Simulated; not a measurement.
# How the conductance of Cu/BN/Ni changes with thickness, part 4 of 7

Wanted: T(E), the conductance and its decay constant for Cu/BN/Ni. The lower electrode is Cu fcc(111), the upper one Ni fcc(111); the barrier is BN wurtzite(0001) (whole bilayers). In the first transport cell, after relaxation, the nearest pair of electrode and barrier is Cu–N at 2.00 Å, along the normal, at the lower face and Ni–N at 2.24 Å, along the normal, at the upper one. All share a net of side 2.567 Å, which strains the lower electrode by +0.0 %, the upper one by +3.1 % and the barrier by +0.3 %, against typed lattice constants near PBE's. The first steps treat the bulk electrodes alone.

PBE DFT, plane waves, PAW files (the session's first sound run).

So far. Step 4 (Relaxation): The largest force component on a free atom ends at 0.031 eV/Å. The work functions of the outer faces are 4.81 and 4.94 eV.

**5. The open system: T(E)**

This step: PBE DFT, plane waves, PAW files; ballistic transmission by layer matching between semi-infinite leads.

System of this step: Cu/BN/Ni. The cell holds 26 atoms: 8 Cu, 4 N, 4 B and 10 Ni. Its edges and angles: a = 2.567 Å, b = 2.567 Å, c = 57.219 Å, α = 90.0°, β = 90.0°, γ = 120.0°. Regions: left electrode, 8 atoms (8 Cu); barrier, 8 atoms (4 N and 4 B); right electrode, 10 atoms (10 Ni). Vacuum lies along c.

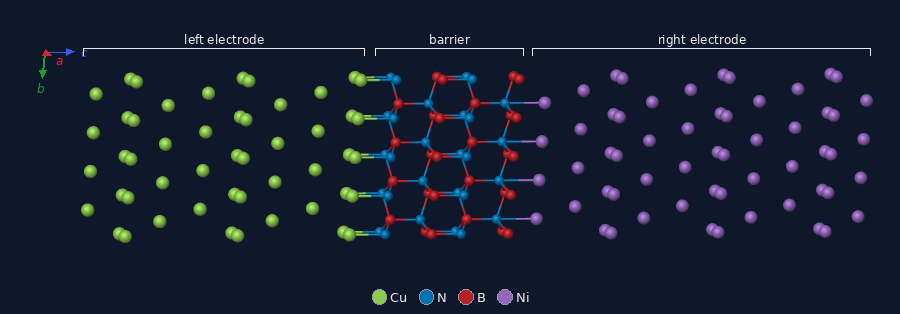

The cell of this step (copper green, nitrogen blue, boron red, nickel purple). Bonds to atoms that aren't drawn are left out. 1×4×1 cells are drawn. Some periodic images of atoms are drawn too.

The relaxed core is set between ideal electrode layers (this cell holds 8 atomic planes between the electrodes; where that differs from the relaxed slab, whole periods were copied in or cut out without a new relaxation), which the solver continues as semi-infinite leads. A wide energy window on a coarse mesh (18×18) shows where the Fermi level lies against the barrier's bands; the projected density of states shows how far the metals' states reach in.

input.yaml reads:

```yaml
crystal:
  lattice:
    - [2.567, 0.0, 0.0]
    - [-1.2835, 2.2230872115, 0.0]
    - [0.0, 0.0, 57.2188241044]
  atoms:
    - { symbol: Cu, position: [0.66666667, 0.33333333, 0.122337362] }
    - { symbol: Cu, position: [0.0, 0.0, 0.1589446809] }
    - { symbol: Cu, position: [0.33333333, 0.66666667, 0.1955519997] }
    - { symbol: Cu, position: [0.66666667, 0.33333333, 0.2321593185] }
    - { symbol: Cu, position: [0.0, 0.0, 0.2687666373] }
    - { symbol: Cu, position: [0.33333333, 0.66666667, 0.3053739561] }
    - { symbol: Cu, position: [0.66666667, 0.33333333, 0.3419812749] }
    - { symbol: Cu, position: [0.0, 0.0, 0.3780665807] }
    - { symbol: "N", position: [0.0, 0.0, 0.4129450117] }
    - { symbol: B, position: [0.33333333, 0.66666667, 0.4205557888] }
    - { symbol: "N", position: [0.33333333, 0.66666667, 0.449844563] }
    - { symbol: B, position: [0.0, 0.0, 0.4580945749] }
    - { symbol: "N", position: [0.0, 0.0, 0.4870607667] }
    - { symbol: B, position: [0.33333333, 0.66666667, 0.4953038929] }
    - { symbol: "N", position: [0.33333333, 0.66666667, 0.5243673798] }
    - { symbol: B, position: [0.0, 0.0, 0.5329958262] }
    - { symbol: Ni, position: [0.33333333, 0.66666667, 0.5634778076], spin: 0.7 }
    - { symbol: Ni, position: [0.66666667, 0.33333333, 0.5986313308], spin: 0.7 }
    - { symbol: Ni, position: [0.0, 0.0, 0.6335102442], spin: 0.7 }
    - { symbol: Ni, position: [0.33333333, 0.66666667, 0.6683891576], spin: 0.7 }
    - { symbol: Ni, position: [0.66666667, 0.33333333, 0.703268071], spin: 0.7 }
    - { symbol: Ni, position: [0.0, 0.0, 0.7381469844], spin: 0.7 }
    - { symbol: Ni, position: [0.33333333, 0.66666667, 0.7730258978], spin: 0.7 }
    - { symbol: Ni, position: [0.66666667, 0.33333333, 0.8079048112], spin: 0.7 }
    - { symbol: Ni, position: [0.0, 0.0, 0.8427837246], spin: 0.7 }
    - { symbol: Ni, position: [0.33333333, 0.66666667, 0.877662638], spin: 0.7 }
magnetization:
  spin_polarized: true
kpoints:
  mp_grid: { grid: [12, 12, 1] }
scf:
  occupations: { method: fermi_dirac, width: 0.1 }
  max_iter: 150
hamiltonian:
  xc: pbe
output:
  transmission:
    kmesh: [18, 18]
    e_range: [-2.5, 2.5]
    de: 0.1
    leads: [[3, 4], [21, 22]]
  dos: { projected: true, e_range: [-6, 5], de: 0.05 }
  write_potential: true
  write_density: true
  volumetric_format: npy
  elf: true
```

Command:

```console
> dft run input.yaml --threads 4 --pin off --max-ram 12288MiB --backend cpu --events-out ev --progress --plain --runs-dir out
```

Numbers of over 12 decimals in the logs are rounded to 6 here.

The log of the run:

```text
[...]
Crystal: 26 atoms, lattice volume = 326.529 Å³
Basis set: ecut = 420 eV, 6557 PW (Γ)
Bands: 223, of which v1, the nominal top of the filled ones, is band 182 counted from 1 (181 counted from 0)
Symmetry: 6 space group operations
[...]
k-points: 19 of 144 (time reversal used)
[...]
Starting moments: Σ|m| = 7 μB on 10 of 26 sites
[...]
SCF iter   1: F=—  HF=-113563.758442 eV  |F-HF|=—  |Δ(HF+E_count)|=         —  Δρ=1.77e-1 (↑1.59e-1 ↓1.77e-1)  dr2=9.50e3  dr2_m=6.23e0  M=1.155 μB ∫|m|=1.387 μB  β_m=0.30  ethr=3.10e-3  ⟨swp⟩=6.3  Hψ=32080  notcnv=0  defer=261
[...]
SCF iter  22: F=-113564.464324 eV  HF=-113564.464324 eV  |F-HF|=7.82e-8  |Δ(HF+E_count)|=   2.55e-9  Δρ=1.70e-6 (↑7.14e-7 ↓1.70e-6)  dr2=7.84e-8  dr2_m=1.37e-9  M=6.089 μB ∫|m|=6.984 μB  ethr=2.75e-11  ⟨swp⟩=11.5  Hψ=37963  notcnv=0
SCF 1 converged in 22 iterations: F = -113564.464324 eV  dr2 = 7.84e-8
[...]
transmission: 351 of 3478 steps passed
transmission: 696 of 3478 steps passed
[...]
transmission: 3478 of 3478 steps passed
WARN: The output density's exchange-correlation potential varies sharply where the density is thin. Do not read a vacuum level from v_tot or v_xc, or from such a field of the output density. On a cell that repeats whose density bears no net charge and no dipole along the vacuum's axis use v_es (v_loc + v_h of the components); under efield.dipole_correction with no amplitude use v_es + v_field, which holds any externa [...]
SCF converged after 22 iterations
Magnetization: 6.0889 μB (185.0444 up, 178.9556 down)
Absolute magnetization: 6.9916 μB (∫|ρ↑−ρ↓|, with the PAW one-centre terms)
[...]
Per-site moments (μB) at R_I (Å): [(-1.1735507769035428e-5, 1.058443), (-8.151663023799841e-6, 1.058443), (-6.0482388520276225e-6, 1.058443), (-5.889122657799424e-6, 1.058443), (-9.641883202851582e-6, 1.058443), (-1.1363312547070882e-5, 1.058443), (-1.4117212725697358e-6, 1.048410), (8.733555924924823e-5, 0.823227), (0.000129156, 0.637194), (1.3619076828808787e-5, 0.637194), (0.000188216, 0.641611), (6.07442487764791 [...]
Free energy (F): -113564.464324 eV
[...]
Internal energy: -113563.802929 eV  (E = F + TS)
E sigma→0 (E₀):  -113564.133627 eV
Entropy (-TS):   -0.661395 eV (-25.438 meV/atom)
Fermi energy:    11.571625 eV
[...]
--- Band table (eV; the first three rows and the last of 38) ---
  k-point 0 ↑: bands = [... 178 lower, 10.3300, 10.3935, 10.3935, 10.5067, 10.5067, 10.6651, 10.6651, 10.8195, ... 37 higher]
  k-point 1 ↑: bands = [... 178 lower, 10.3910, 10.4269, 10.4431, 10.4668, 10.5157, 10.5233, 10.6734, 10.6734, ... 37 higher]
  k-point 2 ↑: bands = [... 178 lower, 10.3484, 10.4224, 10.4295, 10.5046, 10.5708, 10.6259, 10.6967, 10.8425, ... 37 higher]
  k-point 18 ↓: bands = [... 178 lower, 13.6775, 14.8393, 14.8399, 14.8682, 14.9968, 14.9985, 15.2259, 15.3327, ... 37 higher]
--- Transmission ---
  basis      : 55 plane waves across, 47 finite elements along
  points     : 37, standing for a mesh of 18 x 18
  energies   : 51 from -2.500000 to 2.500000 eV about the Fermi level, 0.100000 eV apart; the leads are filled to 0.000000 eV, and channels, transmission and decay are at 0.000000 eV
  crystal 0  : Cu1, at the sites [3, 4], period 2.0946 Å, over 14.66 Å; its Hamiltonian steps by up to 24.9 meV
    offset         : up to 0.0000 Å between an atom of the period and one for which it stands
    channels       : 8.055556e-1 up, 8.055556e-1 down
    conductance    : none, the energies end too early or step too widely for 300 K: set another output.transmission.e_range or a lower de, or, where they end at an eighth of basis.ecutwfc, a higher one
    slowest decay  : 0.0837 /Å at (0.4444, 0.1111)
  crystal 1  : Ni1, at the sites [21, 22], period 1.9957 Å, over 17.96 Å; its Hamiltonian steps by up to 1.9 meV
[...]
channels       : 6.975309e-1 up, 1.787037e0 down
[...]
slowest decay  : 0.0786 /Å at (0.4444, 0.1111)
  junction   : crystal 0 to crystal 1, 13.63 to 40.55 Å
    transmission   : 1.410116e-2 up, 2.014683e-2 down
[...]
```

The job ended after 6 min (4 threads of Arm Neoverse V2, shared host; peak memory 3.7 GiB).

Numbers from this step:

```yaml
free_energy: -113564.4643 eV
fermi_energy: 11.57 eV
magnetization: 6.089 μB
absolute_magnetization: 6.992 μB
level_to_which_the_leads_are_filled: 0 eV from the Fermi level
transmission_at_the_fermi_level_spin_up: 0.01410
transmission_at_the_fermi_level_spin_down: 0.02015
potential_step_in_the_lower_lead: 24.9 meV
potential_step_in_the_upper_lead: 1.9 meV
```

Each spin. Table of transmission, zone mean by energy, zero at the Fermi level:

```tsv
energy (eV)	transmission, up	transmission, down
-2.5000	0.0547	0.0513
-2.3000	0.0492	0.0577
-2.0000	0.0564	0.114
-1.8000	0.0443	0.0759
-1.5000	0.0279	0.0230
-1.4000	0.0499	0.0221
-1.3000	0.0431	0.0192
-1.0000	0.0405	0.0281
-0.9000	0.0525	0.0505
-0.8000	0.0475	0.0376
-0.7000	0.0738	0.0355
-0.5000	0.0337	0.0225
-0.3000	0.0238	0.0236
0.0000	0.0141	0.0201
0.2000	0.00905	0.0117
0.5000	0.00529	0.00582
0.7000	0.00379	0.00403
1.0000	0.00192	0.00201
1.2000	0.00142	0.00147
1.5000	0.00116	0.00117
1.7000	0.00106	0.00104
2.0000	0.00108	0.00106
2.2000	8.5e-4	8.4e-4
2.5000	8.5e-4	8.5e-4
```

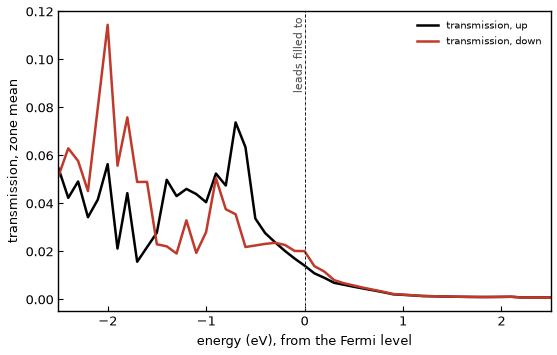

Transmission, zone mean, plotted against energy.

Each spin. Open channels, zone mean against energy, zero at the Fermi level:

```tsv
energy (eV)	lower lead, up	upper lead, up	lower lead, down	upper lead, down
-2.500	1.49	1.69	1.49	1.03
-2.000	1.61	1.48	1.61	1.53
-1.500	0.948	1.57	0.948	1.48
-1.000	0.623	1.72	0.623	1.31
-0.500	0.694	0.809	0.694	1.47
0.000	0.806	0.698	0.806	1.79
0.500	0.787	0.75	0.787	0.657
1.000	0.843	0.824	0.843	0.731
1.500	0.815	0.843	0.815	0.824
2.000	0.815	0.880	0.815	0.824
2.500	0.741	0.833	0.741	0.852
```

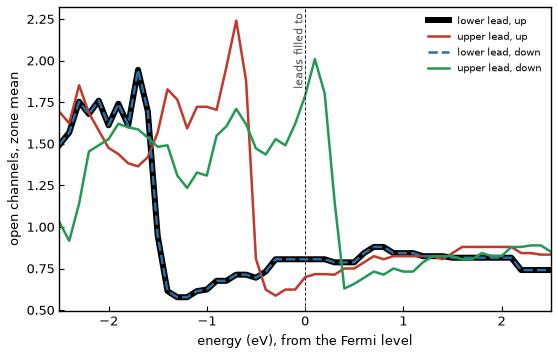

Open channels, zone mean, plotted against energy.

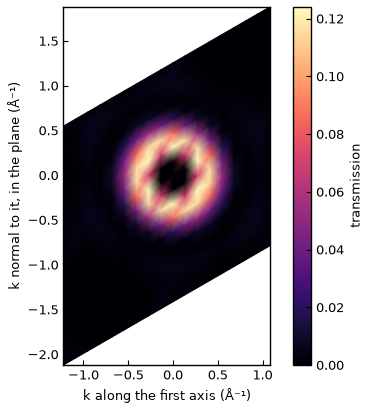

Transmission over k1 and k2. At 0.0000 eV from the Fermi level, spin up.

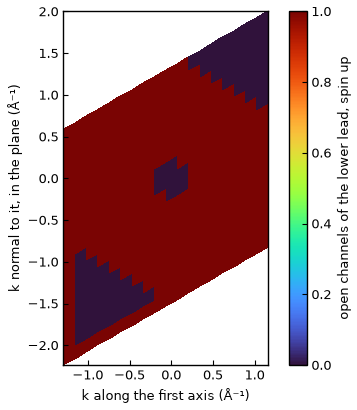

Open channels of the lower lead, spin up over k1 and k2. At 0.0000 eV from the Fermi level, spin up.

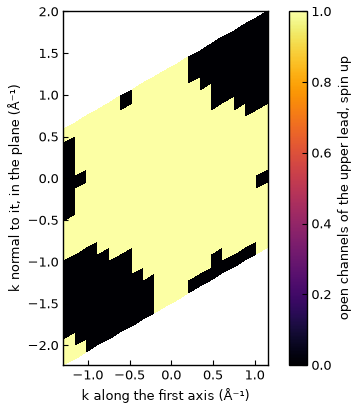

Open channels of the upper lead, spin up over k1 and k2. At 0.0000 eV from the Fermi level, spin up.

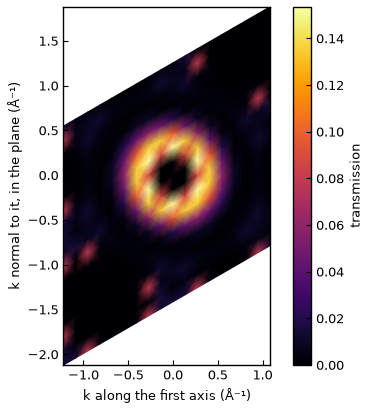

Transmission over k1 and k2. At 0.0000 eV from the Fermi level, spin dn.

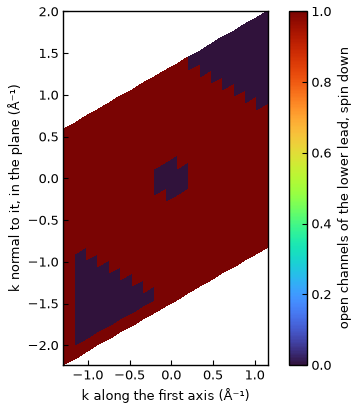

Open channels of the lower lead, spin down over k1 and k2. At 0.0000 eV from the Fermi level, spin dn.

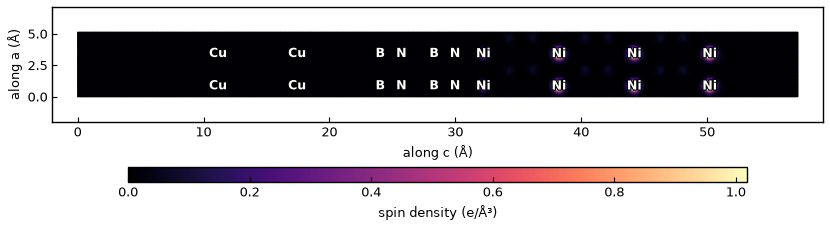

Spin density in the ca plane at fractional y = 0.667, with atoms of Cu and B and N and Ni within 0.2 Å of it.

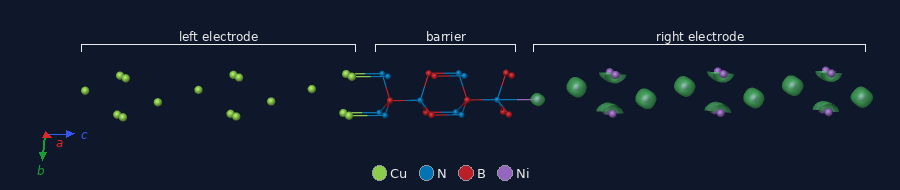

Surface of spin density = 0.23 e/Å³, which holds about 70 % of the integral of its size. Bonds to atoms that aren't drawn are left out.

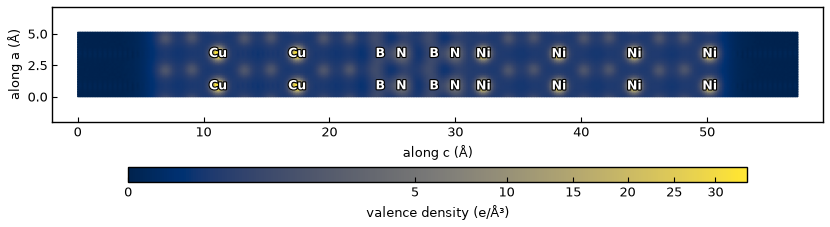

Valence density in the ca plane at fractional y = 0.667, with atoms of Cu and B and N and Ni within 0.2 Å of it. It is the smooth field of the valence electrons, not physical close to the nuclei. The colour scale is stretched toward low values.

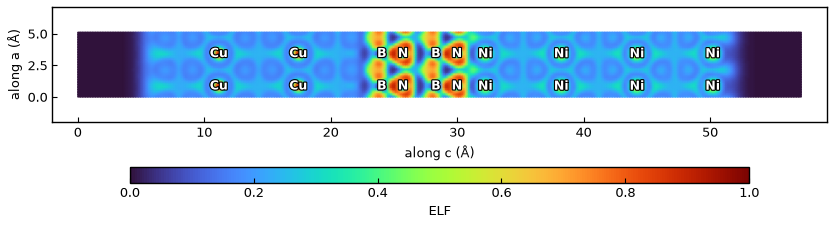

ELF in the ca plane at fractional y = 0.667, with atoms of Cu and B and N and Ni within 0.2 Å of it. It is the smooth field of the valence electrons, not physical close to the nuclei.

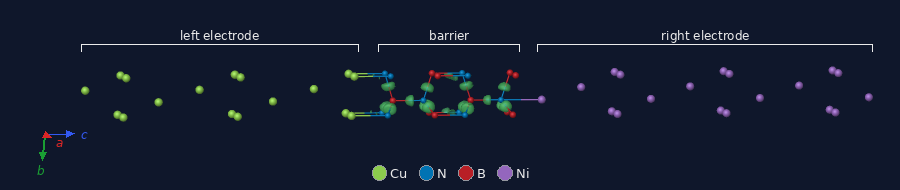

Surface of ELF = 0.85. Bonds to atoms that aren't drawn are left out.

At the Fermi level the transmission is 0.014 (up) and 0.020 (down), as a zone mean for one spin on this coarse mesh. At the Fermi level the layers of this cell's barrier hold from 0.0076 to 0.099 states an eV and atom. In the worse lead the potential repeats within 24.9 meV, which the program lets pass.

(Continued in part 5 of 7.)

[Logs are printed without paths, hosts, clocks, repeated set-up lines and the standing remarks that a program may print on its own settings, such as how far it seeks lower states.]

[Hosts, paths, dates, database ids (printed as entryN), source tags and the programs' standing remarks are cut or masked in the printed files.]
